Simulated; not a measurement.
Consider CH6FNSi (SMILES CN[SiH2]F).

```tsv
atom	x (Å)	y (Å)	z (Å)
C	-1.4787	1.2225	0.5180
F	1.2035	-1.2026	0.9239
N	-0.8409	0.2531	-0.3496
Si	-0.2273	-1.2649	0.1255
H	-1.8885	0.7104	1.3965
H	-0.7874	1.9982	0.8782
H	-2.3169	1.7144	0.0081
H	-0.5238	0.6357	-1.2327
H	-1.1800	-1.8793	1.0841
H	0.0222	-2.0554	-1.1053
```

Geometry: PBE0-D3(BJ)/pcseg-1.

The calculation used an electronic-structure code, isolated molecule in a Gaussian basis; Kohn-Sham density functional theory, functional PBE0.

### What can the converged electron density and electron localisation function tell about the bonding?

C–N (1.45 Å): ρ is about 1.9 e/Å³ halfway; the ELF peaks at about 0.90 between the atoms (localised, covalent bonding).
N–H (1.01 Å): ρ at the midpoint is about 2.9 e/Å³; the ELF climbs to about 1 towards the hydrogen, as it does in any bond to H: a covalent bond by its length.
C–H (1.10 Å): the density is about 2 e/Å³ at the midpoint; the ELF climbs to about 1 towards the hydrogen (an ordinary covalent bond to hydrogen).

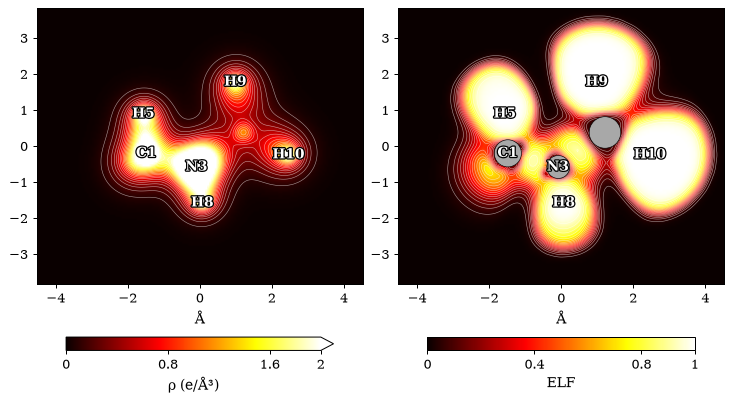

Computed electron density and electron localisation function on the plane of atoms N3, C1 and H5, in this order. Grey discs cover the atomic cores in the ELF map. 

Run time: the run behind this (10 atoms in its input) needed 4.5 s of wall time on one thread of AMD EPYC 9R45 (Zen 5). Command: `dft run input.yaml --threads 1 --pin off --max-ram 2610MiB --events-out events.jsonl --progress --plain --runs-dir runs`. The host was shared, so the time is rough. The program was a development build.
